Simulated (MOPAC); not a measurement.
# PM6-D3H4 run of C4H8S2 (1,3-dithiane)

Aim: the vertical ionisation energy of C4H8S2 (1,3-dithiane) at PM6-D3H4, from 2 runs. 

Program for the calculation: MOPAC 23.2.5.

2 further runs of the same task are left out: 2 set aside as unsound or not needed.

## (1) The molecule

C4H8S2 has 14 atoms, charge 0, and is taken as a singlet. As SMILES, `C1CSCSC1`. Geometry: optimised at PM6-D3H4. The six-membered ring is boat-like, not the chair, which as a rule lies lower.

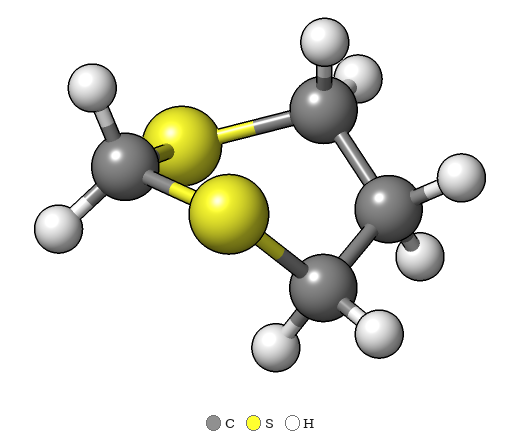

Viewed from a chosen angle; carbon grey, sulfur yellow, hydrogen white.

## (2) Vibrational wavenumbers at PM6-D3H4

c4h8s2.mop reads:

```
THERMO(298,398,100) FORCE SINGLET PM6-D3H4 AUX(PRECISION=6) THREADS=1

C1CSCSC1
C      0.208572 +1     1.313838 +1     0.331110 +1
C     -0.561939 +1     0.893020 +1    -0.917651 +1
S      0.161735 +1    -0.593277 +1    -1.671897 +1
C     -0.294467 +1    -1.887421 +1    -0.488890 +1
S     -0.456478 +1    -1.230922 +1     1.191714 +1
C      0.720665 +1     0.153331 +1     1.180711 +1
H     -0.467875 +1     1.956213 +1     0.953077 +1
H      1.091517 +1     1.934807 +1     0.027908 +1
H     -0.503602 +1     1.684873 +1    -1.702566 +1
H     -1.633575 +1     0.693346 +1    -0.675857 +1
H      0.507239 +1    -2.660889 +1    -0.524525 +1
H     -1.280093 +1    -2.329266 +1    -0.763695 +1
H      0.827393 +1     0.463157 +1     2.248017 +1
H      1.706154 +1    -0.211375 +1     0.803348 +1
```

On the command line:

```console
$ mopac c4h8s2.mop
```

c4h8s2.out:

```text
MOPAC v23.2.5
PM6-D3H4 CALCULATION RESULTS
[...]
           Empirical Formula: C4 H8 S2  =    14 atoms
      MOLECULAR POINT GROUP   :   C2
[...]
 DIPOLE           X         Y         Z       TOTAL
 POINT-CHG.    -0.717    -0.880    -0.657     1.311
 HYBRID        -0.073    -0.086    -0.065     0.130
 SUM           -0.790    -0.966    -0.722     1.442
          GRADIENT NORM =   0.08742
[...]
          ZERO POINT ENERGY      66.260 KCAL/MOL
[...]
 FREQUENCY            72.06         C  1 -- C  6         +14.0% (660.9%)      0.0%
[...]
 FREQUENCY           192.98         S  5 -- C  6         +12.8% (214.7%)      0.0%
[...]
 FREQUENCY          2752.94         C  1 -- H  8         +18.2% ( 41.5%)     97.2%
[...]
 FREQUENCY          2755.07         C  6 -- H 14         +24.9% ( 48.4%)     98.1%
[...]
 FREQUENCY          2757.93         C  1 -- H  7         +27.4% ( 50.8%)     98.2%
[...]
 FREQUENCY          2762.72         C  4 -- H 11         +37.6% ( 59.5%)     97.9%
[...]
   TEMP. (K)   PARTITION FUNCTION   H.O.F.    ENTHALPY  HEAT CAPACITY ENTROPY
                                   KCAL/MOL   CAL/MOLE    CAL/K/MOL  CAL/K/MOL
 298.00  VIB.     0.2136D+02                  2460.8320    18.7276    14.3413
         ROT.     0.1224D+06                   888.2803     2.9808    26.2616
         INT.     0.2615D+07                  3349.1123    21.7084    40.6030
         TRA.     0.1274D+28                  1480.4672     4.9680    40.2649
         TOT.                        7.044    4829.5795    26.6764    80.8678
 298.00  VIB.     0.2136D+02                  2460.8320    18.7276    14.3413
         ROT.     0.1224D+06                   888.2803     2.9808    26.2616
[...]
           FORCE CONSTANT IN CARTESIAN COORDINATES (Millidynes/A)
    ATOM   CHEMICAL       X               Y               Z
   NUMBER   SYMBOL  FORCE CONSTANT  FORCE CONSTANT  FORCE CONSTANT
      1       C        7.295702        6.830806        6.548942
      2       C        6.561852        4.976421        6.168280
      3       S        1.217096        3.589140        3.499428
      4       C        4.688437        5.301944        4.811950
      5       S        3.396213        1.334658        3.574793
      6       C        5.858897        6.354803        5.492855
      7       H        1.188196        3.342747        1.127004
      8       H        1.211467        0.703386        3.743093
      9       H        1.152127        1.278737        2.999074
     10       H        1.180635        1.501662        2.785713
[...]
 * JOB ENDED NORMALLY *
[...]
```

Wall time 0.5 s (1 thread of AMD EPYC 7R43 (Zen 3), shared host).

## (3) The doublet cation: a single-point energy at PM6-D3H4

c4h8s2.mop reads:

```
PM6-D3H4 1SCF CHARGE=1 DISP AUX(PRECISION=9) THREADS=1
C4H8S2 energy

C      0.208572 1     1.313838 1     0.331110 1
C     -0.561939 1     0.893020 1    -0.917651 1
S      0.161735 1    -0.593277 1    -1.671897 1
C     -0.294467 1    -1.887421 1    -0.488890 1
S     -0.456478 1    -1.230922 1     1.191714 1
C      0.720665 1     0.153331 1     1.180711 1
H     -0.467875 1     1.956213 1     0.953077 1
H      1.091517 1     1.934807 1     0.027908 1
H     -0.503602 1     1.684873 1    -1.702566 1
H     -1.633575 1     0.693346 1    -0.675857 1
H      0.507239 1    -2.660889 1    -0.524525 1
H     -1.280093 1    -2.329266 1    -0.763695 1
H      0.827393 1     0.463157 1     2.248017 1
H      1.706154 1    -0.211375 1     0.803348 1
```

On the command line:

```console
$ mopac c4h8s2.mop
```

c4h8s2.out (excerpt; [...] marks lines left out):

```text
MOPAC v23.2.5
PM6-D3H4 CALCULATION RESULTS
[...]
           Empirical Formula: C4 H8 S2  =    14 atoms
      MOLECULAR POINT GROUP   :   C2
[...]
     SCF FIELD WAS ACHIEVED
[...]
                              SUM =        197.42339 KCAL/MOL = FINAL HEAT OF FORMATION
          TOTAL ENERGY            =       -939.41828 EV
          ELECTRONIC ENERGY       =      -4066.93164 EV
          CORE-CORE REPULSION     =       3127.51336 EV
          COSMO AREA              =        141.28 SQUARE ANGSTROMS
          COSMO VOLUME            =        141.26 CUBIC ANGSTROMS
          IONIZATION POTENTIAL    =         13.051350 EV
          ALPHA SOMO LUMO (EV)    =        -13.119 -5.717
          BETA  SOMO LUMO (EV)    =        -13.051 -7.756
          NO. OF ALPHA ELECTRONS  =         18
          NO. OF BETA  ELECTRONS  =         17
          MOLECULAR WEIGHT        =        120.2272         POINT GROUP:  C2
[...]
                             CARTESIAN COORDINATES
   1    C        0.208572000     1.313838000     0.331110000
[...]
              NET ATOMIC CHARGES AND DIPOLE CONTRIBUTIONS
  ATOM NO.   TYPE          CHARGE      No. of ELECS.   s-Pop       p-Pop       d-Pop
    1          C          -0.227135        4.2271     1.09021     3.13692
    2          C          -0.408038        4.4080     1.13452     3.27352
    3          S           0.714078        5.2859     1.90258     3.21239     0.17095
    4          C          -0.521551        4.5216     1.15760     3.36395
    5          S           0.118466        5.8815     1.93546     3.81498     0.13109
    6          C          -0.345918        4.3459     1.12005     3.22587
    7          H           0.188391        0.8116     0.81161
    8          H           0.169586        0.8304     0.83041
    9          H           0.213359        0.7866     0.78664
   10          H           0.224479        0.7755     0.77552
   11          H           0.239289        0.7607     0.76071
   12          H           0.247597        0.7524     0.75240
[...]
 DIPOLE           X         Y         Z       TOTAL
 POINT-CHG.     0.573     0.886    -3.944     4.083
 HYBRID        -0.020    -0.195     0.100     0.220
 SUM            0.553     0.691    -3.844     3.945
[...]
                    (S**2)  =    0.758348
[...]
 * JOB ENDED NORMALLY *
[...]
```

Wall time 0.24 s (1 thread of AMD EPYC 7R43 (Zen 3), shared host).

## (4) What came out

Level: PM6-D3H4.

| quantity | value |
| --- | --- |
| run 2, PM6-D3H4: heat of formation | 7.0 kcal/mol |
| run 2, PM6-D3H4: lowest harmonic wavenumber | 72 cm⁻¹ |
| run 2, PM6-D3H4: highest harmonic wavenumber | 2763 cm⁻¹ |
| run 2, PM6-D3H4: zero-point energy | 277.2 kJ/mol |
| doublet cation: total energy | -34.52299 Eh |
| doublet cation: HOMO energy (over α and β) | -13.05 eV |
| doublet cation: LUMO energy (over α and β) | -7.76 eV |
| doublet cation: dispersion energy | -5.49 kJ/mol |
| doublet cation: heat of formation | 197.4 kcal/mol |
| doublet cation: ⟨S²⟩ | 0.758 |
| vertical ionisation energy (to the doublet cation) | 8.256 eV |

**Reading.** Removing an electron at fixed nuclei costs 8.26 eV (797 kJ/mol). All 36 modes (run 2, PM6-D3H4) are real, so the shape is a minimum at this level.
